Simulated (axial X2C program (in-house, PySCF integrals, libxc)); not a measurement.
## Relativistic diatomic calculation, with input and output: PdLi⁻

System: PdLi⁻, single determinant with Ω = 1 (not the lowest found).
Method: PBE0, two-component X2C with atomic mean-field Coulomb and Gaunt terms, Pd dyall-acv3z, Li dyall-av3z (cores contracted) (axial X2C program (in-house, PySCF integrals, libxc)).

**Key numbers**

```tsv
quantity	value
outcome	converged; a filled level lies above zero
bond length rₑ	2.363 Å
ωₑ	317.1 cm⁻¹
energy at the minimum	−5050.46375 hartree
depth below the fragments	1.26 eV
hardware	1 thread of Arm Neoverse V1, 24 GiB of memory available, shared host
wall time	9.6 s
```

**Remarks**

The highest filled level (PBE0, up to 0.54 eV) lies above zero. That is common for anions, where the functional's self-interaction leaves the outer electrons unbound; only the finite basis holds them, so such levels depend on it. Caveats: 9 of the 10 points asked for were kept.

**The input**
```
{"zs": [46, 3], "q": -1, "bas": ["dyall-acv3z", "dyall-av3z"], "levels": ["PBE0", "HF", "r2SCAN"], "cc": true, "r0": 2.53, "thr": -2.0, "nmax": 90, "npts": 10, "nst": 2, "ntry": 6}
```

The line is the task of a batch: nuclear charges, charge, bases, the levels to run, a first guess of the distance and further settings. This report covers PBE0 with spin-orbit coupling. The log is that of the reference distance 2.234 Å, started from orbitals converged before.

Launched within a batch (the task file carries these settings):
```bash
python <driver script> task.json out
```

**The program's output**
```
two-component X2C + atomic mean field  PBE0
basis functions 210  fitting functions 943  grid points 5083
iter        total energy     max residual
   1      -5050.462879232     1.16e-05
   2      -5050.462879244     2.06e-05
   3      -5050.462879256     8.69e-06
   4      -5050.462879270     5.93e-06
   5      -5050.462879275     2.48e-06
   6      -5050.462879276     8.45e-07
converged
one-electron -7037.30791587  Coulomb 2103.69708634  exact exchange -36.14917357  xc functional -110.77199582  nuclear repulsion 32.68865493  atomic mean-field constant -2.61953528
```

**The points of the curve**

| R (Å) | E (hartree) | dipole (D; origin at the first atom, positive when the second is positive) | highest filled (eV) | lowest empty (eV) |
| --- | --- | --- | --- | --- |
| 1.944 | −5050.450575 | −18.41 | 0.49 | 0.70 |
| 2.033 | −5050.456468 | −17.61 | 0.50 | 0.79 |
| 2.100 | −5050.459500 | −16.94 | 0.51 | 0.86 |
| 2.167 | −5050.461567 | −16.22 | 0.52 | 0.93 |
| 2.234 | −5050.462879 | −15.46 | 0.53 | 1.00 |
| 2.312 | −5050.463626 | −14.61 | 0.53 | 1.08 |
| 2.390 | −5050.463723 | −13.85 | 0.54 | 1.15 |
| 2.491 | −5050.463127 | −13.07 | 0.53 | 1.22 |
| 2.614 | −5050.461620 | −12.31 | 0.52 | 1.25 |

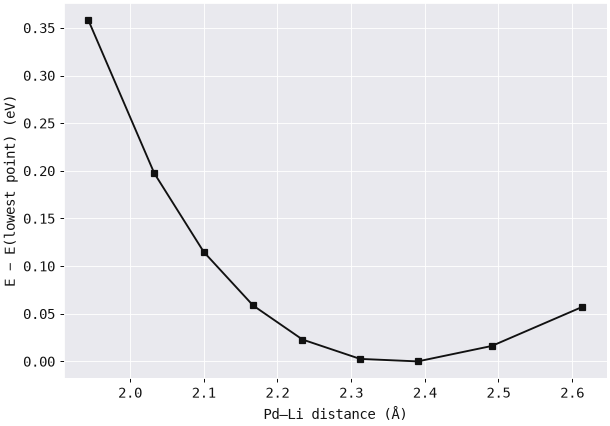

Fig. 1: Energy at 9 bond lengths, for one set of occupations held fixed; the line joins the points. A polynomial of degree 6 through 8 points gives rₑ = 2.363 Å, ωₑ = 317.1 cm⁻¹, ωₑxₑ = 3.9 cm⁻¹ and Bₑ = 0.4587 cm⁻¹. The minimum lies 1.26 eV below Pd⁻ + Li, each computed as one determinant at the same level.

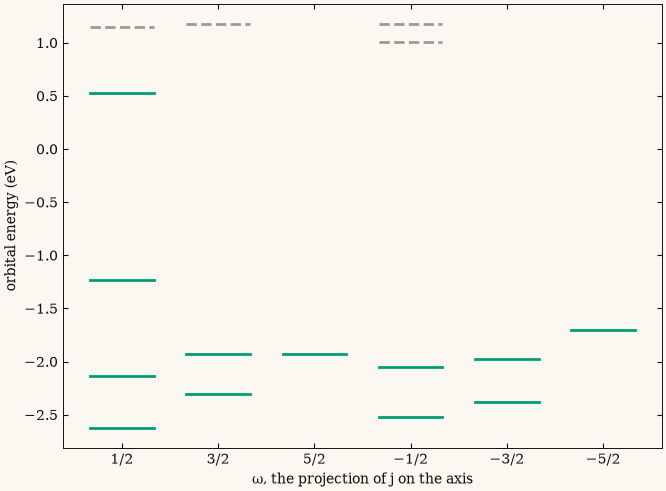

Fig. 2: Orbital energies near the frontier at 2.23 Å, filled (solid) and empty (dashed). The highest filled spinor (1/2; 57 % Li p, 20 % Li s) lies at 0.53 eV, the lowest empty one (−1/2; 48 % Pd s, 34 % Li s) at 1.00 eV. A filled level above zero is held only by the finite basis .
